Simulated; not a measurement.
# Run report: C$_{2}$H$_{7}$BS, geometry relaxation (part 2 of 3)

C$_{2}$H$_{7}$BS; RKS PBE0-D4/def2-TZVP. The geometry is a transition state displaced along its imaginary mode. The reaction was set up to form C2–H5 and to break B1–C2 and S4–H5 (atoms counted from 1 in the order of the input); sticks are drawn by distance alone.

Geometry of the input (Å):
```
B  -0.4947  0.2604  1.4843
C  0.6726  0.0318  -0.0493
C  -0.2648  -0.3960  -1.1817
S  -0.6094  1.7266  2.1920
H  0.4550  0.8224  0.5572
H  -0.9138  -0.8758  1.5096
H  1.2372  -0.7990  0.3783
H  1.4054  0.7484  -0.4311
H  -0.9343  -1.2094  -0.8956
H  -0.8779  0.4377  -1.5282
H  0.3246  -0.7468  -2.0355
```

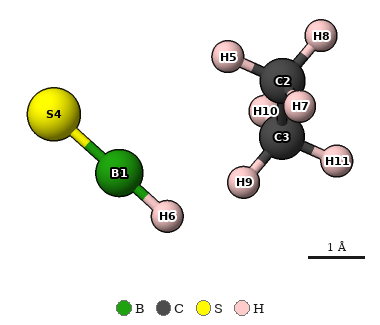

The geometry at step 17 of the log (ball-and-stick view, seen at a tilt; atoms are numbered from 1 in the order of the input).

**Trajectory as extended XYZ, continued**
```
11
Properties=species:S:1:pos:R:3:forces:R:3 step=3 energy=-13693.23799
B    -0.5545    0.2761    1.6759   -1.5616   1.4824   1.3557
C     0.8116    0.0286   -0.2037    0.2062   0.9346   0.0481
C    -0.2345   -0.3903   -1.2156    0.0453  -0.0517   0.1255
S    -0.8777    1.7514    2.4008    0.5633  -1.2670  -0.5924
H     0.4021    0.8021    0.5770    0.5384  -0.7770  -0.8893
H    -0.9493   -0.8308    1.5390    0.5156  -0.1095  -0.1550
H     1.2938   -0.8006    0.3097   -0.0233  -0.0449   0.0453
H     1.6074    0.6597   -0.6494   -0.3309  -0.2410   0.1475
H    -0.9258   -1.1306   -0.7972    0.1010   0.0864  -0.0890
H    -0.8257    0.4656   -1.5459    0.0381  -0.0036  -0.0524
H     0.2527   -0.8309   -2.0905   -0.0921  -0.0086   0.0561
11
Properties=species:S:1:pos:R:3:forces:R:3 step=5 energy=-13693.62679
B    -0.7840    0.3747    1.9132   -0.7176   1.8939   1.9052
C     0.8671    0.0265   -0.3094   -0.5259   0.6929   0.7636
C    -0.1793   -0.4168   -1.3117    0.0668   0.0334  -0.0047
S    -0.9231    1.8114    2.7338    0.3561  -1.5338  -1.2086
H     0.3919    0.6760    0.5139    0.5591  -0.6247  -0.8912
H    -0.9961   -0.7528    1.7283    0.1648  -0.4033  -0.4532
H     1.3573   -0.8073    0.1945    0.0485  -0.0083  -0.0467
H     1.6244    0.6863   -0.7368    0.0312  -0.0620  -0.0895
H    -0.8861   -1.1236   -0.8701    0.0072   0.0157   0.0100
H    -0.7520    0.4359   -1.6824    0.0134  -0.0150  -0.0382
H     0.2799   -0.9100   -2.1732   -0.0036   0.0113   0.0534
11
Properties=species:S:1:pos:R:3:forces:R:3 step=6 energy=-13693.85422
B    -0.8979    0.3919    2.0700   -0.4075   0.8624   1.2245
C     0.8796    0.0339   -0.3350   -0.0806  -0.0588  -0.0011
C    -0.1614   -0.4222   -1.3408    0.0385   0.0891  -0.0198
S    -0.9285    1.8478    2.8165    0.1163  -1.1512  -0.8241
H     0.4348    0.6322    0.4664   -0.0558   0.0243  -0.0006
H    -1.0268   -0.7482    1.7812    0.1220   0.2515  -0.2004
H     1.3906   -0.8073    0.1402    0.0616   0.0391  -0.0780
H     1.6175    0.6981   -0.7764    0.2182  -0.0190  -0.1830
H    -0.8744   -1.1168   -0.8950   -0.0652  -0.0248   0.0499
H    -0.7270    0.4256   -1.7354    0.0031  -0.0172   0.0005
H     0.2935   -0.9348   -2.1917    0.0495   0.0046   0.0320
11
Properties=species:S:1:pos:R:3:forces:R:3 step=7 energy=-13693.95764
B    -0.9982    0.3831    2.2358   -0.1119   0.3590   0.3661
C     0.9077    0.0439   -0.3711    0.0711  -0.6162  -0.4041
C    -0.1460   -0.4236   -1.3619    0.0366   0.0571  -0.0783
S    -0.9545    1.8706    2.8716   -0.0188  -0.7488  -0.3498
H     0.4662    0.6034    0.4294   -0.2736   0.4646   0.4801
H    -1.0666   -0.7302    1.8234    0.0159   0.3663   0.1148
H     1.4279   -0.8026    0.0891    0.0661   0.0640  -0.1173
H     1.6395    0.6954   -0.8377    0.2035   0.0591  -0.1211
H    -0.8669   -1.1009   -0.8998   -0.0341  -0.0051   0.0560
H    -0.7055    0.4208   -1.7732    0.0042  -0.0142   0.0161
H     0.2964   -0.9596   -2.2056    0.0408   0.0140   0.0376
11
Properties=species:S:1:pos:R:3:forces:R:3 step=8 energy=-13694.00308
B    -1.0313    0.3424    2.2950   -0.0625  -0.2584  -0.0406
C     0.9283    0.0667   -0.4100    0.1870   0.1220  -0.1643
C    -0.1460   -0.4182   -1.3637   -0.1459  -0.1280   0.0855
S    -1.0570    1.7715    3.0042    0.0056   0.1537   0.0619
H     0.5211    0.7658    0.3264    0.0597  -0.0275  -0.0239
H    -1.0346   -0.7223    1.7923   -0.0058   0.0803   0.0515
H     1.4002   -0.7607    0.1282   -0.0399   0.0397  -0.0096
H     1.7182    0.5992   -0.9504   -0.0276  -0.0334   0.0744
H    -0.9140   -0.9822   -0.8220    0.0059   0.0256  -0.1147
H    -0.6452    0.4168   -1.8632    0.0409  -0.0396   0.0037
H     0.2602   -1.0788   -2.1368   -0.0175   0.0655   0.0761
11
Properties=species:S:1:pos:R:3:forces:R:3 step=10 energy=-13694.01897
B    -1.1251    0.3340    2.4423   -0.0224   0.2094   0.1542
C     0.9820    0.0705   -0.4872   -0.1191  -0.0079   0.1510
C    -0.1292   -0.4178   -1.3986   -0.0374  -0.0216  -0.0229
S    -1.1601    1.7820    3.1204    0.0082  -0.0335  -0.0445
H     0.6047    0.7897    0.2485    0.0477  -0.0240  -0.0699
H    -1.1089   -0.7319    1.9683    0.0054  -0.1888  -0.1068
H     1.4368   -0.7534    0.0693    0.0153   0.0009  -0.0310
H     1.7722    0.5667   -1.0489    0.0764   0.0403  -0.0525
H    -0.9117   -0.9347   -0.8357    0.0083   0.0132  -0.0070
H    -0.6038    0.4131   -1.9268    0.0125  -0.0175  -0.0014
H     0.2431   -1.1181   -2.1516    0.0051   0.0295   0.0307
11
Properties=species:S:1:pos:R:3:forces:R:3 step=11 energy=-13694.02082
B    -1.1283    0.3129    2.4508   -0.0139  -0.0135   0.0370
C     0.9798    0.0816   -0.4877   -0.0727   0.0090   0.0893
C    -0.1289   -0.4133   -1.3989    0.0051  -0.0243  -0.0229
S    -1.1257    1.7772    3.0857    0.0042   0.1051   0.0251
H     0.5985    0.7987    0.2453    0.0343   0.0054  -0.0248
H    -1.1385   -0.7678    2.0018    0.0021  -0.1017  -0.0598
H     1.4403   -0.7399    0.0674    0.0044   0.0022  -0.0158
H     1.7692    0.5839   -1.0486    0.0325   0.0020  -0.0383
H    -0.9281   -0.8980   -0.8322   -0.0023  -0.0045   0.0087
H    -0.5808    0.4074   -1.9604    0.0027   0.0094  -0.0003
H     0.2425   -1.1424   -2.1232    0.0034   0.0109   0.0017
11
Properties=species:S:1:pos:R:3:forces:R:3 step=12 energy=-13694.02296
B    -1.1421    0.2734    2.4545   -0.0038  -0.0352  -0.0014
C     0.9887    0.0986   -0.4944    0.0593   0.0903   0.0030
C    -0.1330   -0.4025   -1.3864   -0.0534  -0.0329   0.0044
S    -1.1276    1.7569    3.0475    0.0000   0.0313   0.0050
H     0.6351    0.8583    0.2126    0.0351  -0.0819  -0.0770
H    -1.1577   -0.8201    2.0263    0.0012  -0.0025  -0.0050
H     1.4331   -0.7157    0.0850   -0.0116   0.0281   0.0025
H     1.7904    0.5550   -1.0846   -0.0505  -0.0400   0.0517
H    -0.9442   -0.8446   -0.7980    0.0392   0.0228  -0.0540
H    -0.5630    0.4100   -1.9788    0.0052  -0.0358   0.0222
H     0.2204   -1.1690   -2.0836   -0.0208   0.0557   0.0487
11
Properties=species:S:1:pos:R:3:forces:R:3 step=13 energy=-13694.02421
B    -1.1504    0.2546    2.4473   -0.0038  -0.0331  -0.0062
C     0.9997    0.1041   -0.4994    0.0409   0.0702  -0.0048
C    -0.1377   -0.3942   -1.3733   -0.0215  -0.0289  -0.0014
S    -1.1401    1.7483    3.0161   -0.0001  -0.0008  -0.0056
H     0.6641    0.8821    0.1941    0.0201  -0.0514  -0.0399
H    -1.1632   -0.8464    2.0349    0.0032   0.0289   0.0092
H     1.4345   -0.7055    0.0934   -0.0112   0.0172  -0.0014
H     1.8050    0.5350   -1.1028   -0.0457  -0.0328   0.0370
H    -0.9468   -0.8242   -0.7746    0.0289   0.0180  -0.0286
H    -0.5671    0.4155   -1.9691    0.0067  -0.0173   0.0157
H     0.2021   -1.1691   -2.0666   -0.0175   0.0299   0.0260
11
Properties=species:S:1:pos:R:3:forces:R:3 step=15 energy=-13694.02600
B    -1.1603    0.1887    2.4162    0.0000   0.0537   0.0053
C     1.0295    0.1177   -0.5091    0.0093   0.0126  -0.0220
C    -0.1555   -0.3601   -1.3321    0.0130  -0.0147   0.0036
S    -1.2134    1.7186    2.8842    0.0017  -0.1161  -0.0339
H     0.7540    0.9487    0.1461    0.0063  -0.0265  -0.0160
H    -1.1248   -0.9367    2.0726    0.0003   0.0599   0.0265
H     1.4279   -0.6830    0.1204   -0.0026   0.0157  -0.0075
H     1.8454    0.4642   -1.1509   -0.0461  -0.0200   0.0332
H    -0.9691   -0.7236   -0.6970    0.0283   0.0183  -0.0172
H    -0.5606    0.4445   -1.9504    0.0032  -0.0083   0.0045
H     0.1271   -1.1788   -1.9999   -0.0134   0.0254   0.0235
11
Properties=species:S:1:pos:R:3:forces:R:3 step=16 energy=-13694.02665
B    -1.1529    0.1687    2.4089   -0.0005   0.0551   0.0052
C     1.0323    0.1197   -0.5087    0.0026   0.0125  -0.0166
C    -0.1613   -0.3478   -1.3250    0.0052  -0.0159   0.0051
S    -1.2411    1.7082    2.8389    0.0037  -0.1185  -0.0315
H     0.7716    0.9645    0.1349    0.0061  -0.0283  -0.0161
H    -1.0915   -0.9638    2.0935   -0.0015   0.0614   0.0248
H     1.4162   -0.6791    0.1320   -0.0017   0.0144  -0.0058
H     1.8539    0.4423   -1.1549   -0.0360  -0.0167   0.0261
H    -0.9834   -0.6816   -0.6842    0.0320   0.0190  -0.0235
H    -0.5481    0.4543   -1.9584    0.0034  -0.0150   0.0076
H     0.1042   -1.1850   -1.9770   -0.0132   0.0322   0.0247
11
Properties=species:S:1:pos:R:3:forces:R:3 step=17 energy=-13694.02732
B    -1.1385    0.1458    2.4012   -0.0106   0.1239   0.0264
C     1.0334    0.1193   -0.5065    0.0006   0.0129  -0.0020
C    -0.1687   -0.3313   -1.3190   -0.0111  -0.0164   0.0023
S    -1.2849    1.6957    2.7801    0.0143  -0.1836  -0.0453
H     0.7901    0.9788    0.1241    0.0086  -0.0255  -0.0152
H    -1.0348   -0.9938    2.1258   -0.0030   0.0580   0.0181
H     1.3971   -0.6788    0.1469   -0.0030   0.0142  -0.0074
H     1.8636    0.4129   -1.1547   -0.0227  -0.0118   0.0176
H    -1.0031   -0.6272   -0.6753    0.0335   0.0164  -0.0267
H    -0.5298    0.4683   -1.9709    0.0054  -0.0212   0.0120
H     0.0755   -1.1894   -1.9517   -0.0119   0.0331   0.0202
11
Properties=species:S:1:pos:R:3:forces:R:3 step=18 energy=-13694.02792
B    -1.1326    0.1386    2.4013   -0.0143   0.1226   0.0253
C     1.0344    0.1169   -0.5064   -0.0121  -0.0052  -0.0069
C    -0.1717   -0.3237   -1.3177    0.0118   0.0042   0.0093
S    -1.3131    1.6902    2.7559    0.0167  -0.1645  -0.0387
H     0.8007    0.9813    0.1195   -0.0005   0.0001   0.0022
H    -1.0043   -1.0021    2.1443   -0.0017   0.0400   0.0121
H     1.3884   -0.6816    0.1510    0.0014   0.0000   0.0022
H     1.8678    0.3975   -1.1545    0.0031  -0.0019  -0.0025
H    -1.0092   -0.6061   -0.6744   -0.0031   0.0033   0.0030
H    -0.5230    0.4759   -1.9736   -0.0016   0.0012  -0.0035
H     0.0625   -1.1867   -1.9455    0.0002   0.0001  -0.0025
11
Properties=species:S:1:pos:R:3:forces:R:3 step=20 energy=-13694.02905
B    -1.1137    0.1101    2.3916   -0.0292   0.1445   0.0242
C     1.0409    0.1098   -0.5052    0.0037   0.0020  -0.0017
C    -0.1844   -0.2953   -1.3059   -0.0015  -0.0027   0.0009
S    -1.4119    1.6620    2.6581    0.0366  -0.1999  -0.0364
H     0.8446    0.9954    0.1042    0.0027  -0.0109  -0.0050
H    -0.8994   -1.0311    2.1999   -0.0072   0.0537   0.0107
H     1.3627   -0.6902    0.1673   -0.0014   0.0066  -0.0029
H     1.8848    0.3418   -1.1599   -0.0119  -0.0036   0.0071
H    -1.0326   -0.5278   -0.6558    0.0100   0.0060  -0.0052
H    -0.5027    0.5055   -1.9774    0.0018  -0.0053   0.0024
H     0.0117   -1.1801   -1.9168   -0.0035   0.0095   0.0059
11
Properties=species:S:1:pos:R:3:forces:R:3 step=21 energy=-13694.02967
B    -1.1102    0.1049    2.3897   -0.0234   0.1025   0.0146
C     1.0432    0.1069   -0.5052   -0.0009   0.0011  -0.0027
C    -0.1873   -0.2884   -1.3028   -0.0011  -0.0025   0.0026
S    -1.4372    1.6534    2.6315    0.0254  -0.1281  -0.0215
H     0.8558    0.9949    0.1033    0.0014  -0.0065  -0.0022
H    -0.8749   -1.0338    2.2158   -0.0019   0.0241   0.0057
H     1.3594   -0.6948    0.1677   -0.0006   0.0033  -0.0011
H     1.8874    0.3307   -1.1619   -0.0055  -0.0024   0.0030
H    -1.0364   -0.5111   -0.6506    0.0078   0.0056  -0.0045
H    -0.4992    0.5139   -1.9756    0.0015  -0.0049   0.0023
H    -0.0008   -1.1764   -1.9119   -0.0027   0.0078   0.0039
11
Properties=species:S:1:pos:R:3:forces:R:3 step=22 energy=-13694.03030
B    -1.1061    0.0938    2.3812   -0.0055   0.0201   0.0019
C     1.0488    0.1036   -0.5059   -0.0011   0.0029  -0.0021
C    -0.1929   -0.2761   -1.2934    0.0017  -0.0040   0.0024
S    -1.4807    1.6350    2.5864    0.0103  -0.0498  -0.0079
H     0.8797    0.9984    0.0980    0.0022  -0.0068  -0.0033
H    -0.8352   -1.0409    2.2341   -0.0046   0.0284   0.0058
H     1.3555   -0.6988    0.1706    0.0000   0.0024  -0.0007
H     1.8929    0.3088   -1.1689   -0.0066  -0.0028   0.0042
H    -1.0425   -0.4764   -0.6349    0.0061   0.0037  -0.0040
H    -0.4933    0.5257   -1.9718   -0.0002  -0.0015  -0.0001
H    -0.0262   -1.1729   -1.8954   -0.0023   0.0072   0.0039
11
Properties=species:S:1:pos:R:3:forces:R:3 step=23 energy=-13694.03062
B    -1.1005    0.0767    2.3732   -0.0226   0.0841   0.0089
C     1.0558    0.0995   -0.5073   -0.0027   0.0043  -0.0014
C    -0.2000   -0.2590   -1.2828   -0.0021  -0.0058   0.0013
S    -1.5390    1.6088    2.5267    0.0336  -0.1254  -0.0135
H     0.9115    1.0045    0.0880    0.0026  -0.0107  -0.0060
H    -0.7820   -1.0505    2.2644   -0.0105   0.0407   0.0055
H     1.3480   -0.7027    0.1760   -0.0008   0.0039  -0.0014
H     1.9003    0.2775   -1.1778   -0.0096  -0.0031   0.0061
H    -1.0509   -0.4275   -0.6167    0.0140   0.0042  -0.0099
H    -0.4835    0.5412   -1.9705    0.0009  -0.0066   0.0031
H    -0.0598   -1.1682   -1.8732   -0.0028   0.0144   0.0073
11
Properties=species:S:1:pos:R:3:forces:R:3 step=25 energy=-13694.03120
B    -1.0898    0.0687    2.3816   -0.0069   0.0200   0.0014
C     1.0562    0.0922   -0.5077    0.0006   0.0018  -0.0024
C    -0.2040   -0.2445   -1.2853   -0.0029  -0.0031   0.0023
S    -1.5939    1.5827    2.4854    0.0125  -0.0410  -0.0034
H     0.9287    1.0031    0.0821    0.0009  -0.0045  -0.0020
H    -0.7234   -1.0460    2.3091   -0.0051   0.0207   0.0023
H     1.3298   -0.7119    0.1809   -0.0014   0.0026  -0.0017
H     1.9062    0.2491   -1.1763   -0.0051  -0.0017   0.0041
H    -1.0602   -0.3908   -0.6212    0.0063   0.0024  -0.0036
H    -0.4687    0.5571   -1.9788    0.0017  -0.0025   0.0013
H    -0.0810   -1.1596   -1.8698   -0.0007   0.0054   0.0018
11
Properties=species:S:1:pos:R:3:forces:R:3 step=26 energy=-13694.03135
B    -1.0787    0.0628    2.3891   -0.0243   0.0614   0.0026
C     1.0550    0.0857   -0.5074    0.0015  -0.0023   0.0008
C    -0.2074   -0.2326   -1.2888   -0.0017   0.0025  -0.0013
S    -1.6406    1.5597    2.4542    0.0332  -0.0899  -0.0043
H     0.9409    1.0015    0.0774    0.0006  -0.0013   0.0006
H    -0.6704   -1.0390    2.3450   -0.0088   0.0283   0.0019
H     1.3113   -0.7198    0.1864   -0.0007   0.0036  -0.0025
H     1.9109    0.2243   -1.1725   -0.0037  -0.0011   0.0018
H    -1.0688   -0.3597   -0.6277    0.0035   0.0014  -0.0014
H    -0.4543    0.5700   -1.9877    0.0014  -0.0036   0.0021
H    -0.0979   -1.1526   -1.8681   -0.0009   0.0010  -0.0004
11
Properties=species:S:1:pos:R:3:forces:R:3 step=27 energy=-13694.03147
B    -1.0776    0.0630    2.3905   -0.0100   0.0235   0.0010
C     1.0550    0.0844   -0.5074    0.0006  -0.0017  -0.0002
C    -0.2077   -0.2312   -1.2895   -0.0013   0.0014   0.0001
S    -1.6474    1.5559    2.4507    0.0150  -0.0409  -0.0021
H     0.9424    1.0003    0.0776    0.0004  -0.0014   0.0002
H    -0.6632   -1.0362    2.3500   -0.0049   0.0172   0.0013
H     1.3093   -0.7217    0.1863   -0.0008   0.0025  -0.0017
H     1.9113    0.2214   -1.1720   -0.0025  -0.0007   0.0013
H    -1.0696   -0.3564   -0.6289    0.0029   0.0013  -0.0013
H    -0.4526    0.5720   -1.9885    0.0012  -0.0026   0.0014
H    -0.0999   -1.1513   -1.8689   -0.0005   0.0015   0.0000
11
Properties=species:S:1:pos:R:3:forces:R:3 step=28 energy=-13694.03158
B    -1.0725    0.0612    2.3953   -0.0052   0.0115   0.0004
C     1.0548    0.0801   -0.5075   -0.0004  -0.0005  -0.0005
C    -0.2094   -0.2248   -1.2916   -0.0007   0.0000   0.0007
S    -1.6742    1.5419    2.4341    0.0086  -0.0226  -0.0010
H     0.9493    0.9974    0.0766    0.0004  -0.0018  -0.0005
H    -0.6346   -1.0290    2.3706   -0.0033   0.0111   0.0008
H     1.3007   -0.7277    0.1872   -0.0006   0.0012  -0.0011
H     1.9135    0.2089   -1.1707   -0.0018  -0.0003   0.0011
H    -1.0735   -0.3407   -0.6323    0.0026   0.0009  -0.0015
H    -0.4452    0.5796   -1.9923    0.0007  -0.0016   0.0009
H    -0.1090   -1.1468   -1.8694   -0.0004   0.0022   0.0007
11
Properties=species:S:1:pos:R:3:forces:R:3 step=29 energy=-13694.03165
B    -1.0648    0.0593    2.4041   -0.0161   0.0369   0.0005
C     1.0543    0.0730   -0.5079   -0.0016  -0.0005  -0.0001
C    -0.2116   -0.2151   -1.2957    0.0006   0.0005   0.0002
S    -1.7157    1.5204    2.4092    0.0262  -0.0602  -0.0006
H     0.9592    0.9917    0.0760    0.0004  -0.0018  -0.0005
H    -0.5902   -1.0163    2.4042   -0.0099   0.0234   0.0004
H     1.2874   -0.7381    0.1875   -0.0007   0.0017  -0.0015
H     1.9167    0.1905   -1.1684   -0.0022  -0.0005   0.0011
H    -1.0793   -0.3178   -0.6389    0.0029   0.0006  -0.0015
H    -0.4336    0.5916   -1.9981    0.0007  -0.0022   0.0015
H    -0.1223   -1.1391   -1.8721   -0.0004   0.0022   0.0005
11
Properties=species:S:1:pos:R:3:forces:R:3 step=31 energy=-13694.03176
B    -1.0587    0.0606    2.4123   -0.0050   0.0129   0.0002
C     1.0528    0.0670   -0.5077   -0.0016  -0.0004  -0.0006
C    -0.2127   -0.2091   -1.3003    0.0015   0.0007   0.0006
S    -1.7423    1.5055    2.3927    0.0079  -0.0184  -0.0002
H     0.9625    0.9843    0.0790    0.0001  -0.0002   0.0000
H    -0.5598   -1.0030    2.4305   -0.0027   0.0056   0.0002
H     1.2778   -0.7481    0.1854   -0.0002   0.0000  -0.0002
H     1.9180    0.1806   -1.1651    0.0000  -0.0002   0.0001
H    -1.0829   -0.3069   -0.6464    0.0000  -0.0001   0.0000
H    -0.4262    0.6012   -2.0012    0.0000  -0.0001   0.0002
H    -0.1285   -1.1320   -1.8791    0.0000   0.0002  -0.0004
```

Cost: a run of the PBE0-D4/def2-TZVP calculation behind this (11 atoms in its input) took 1.9 min of wall time on 4 threads of Arm Neoverse V1. The command was `dft run in.yaml --threads 4 --pin off --events-out ev --progress --plain --max-ram 9574MiB`. The host was shared, and the program was a development build.
